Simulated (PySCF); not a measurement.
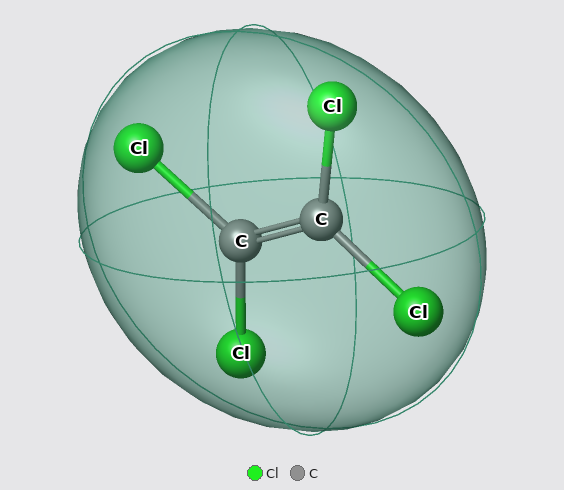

The ellipsoid shows the static dipole polarisability: its half-axes are proportional to the principal values. Geometry: a frame of a GFN2-xTB molecular-dynamics simulation, not a minimum. Level of theory: PBE0/def2-SVPD (PySCF 2.14.0).

How large and how anisotropic is the polarisability?

Principal values 53.5, 93.7, 97.1 bohr³; mean 81.4 bohr³ (12.07 Å³); anisotropy 42.0 bohr³, so the longest axis is 1.82 times the shortest.

Cost: the TDDFT PBE0/def2-SVPD run behind this (6 atoms in its input) took 28 s on one thread (processor not recorded).
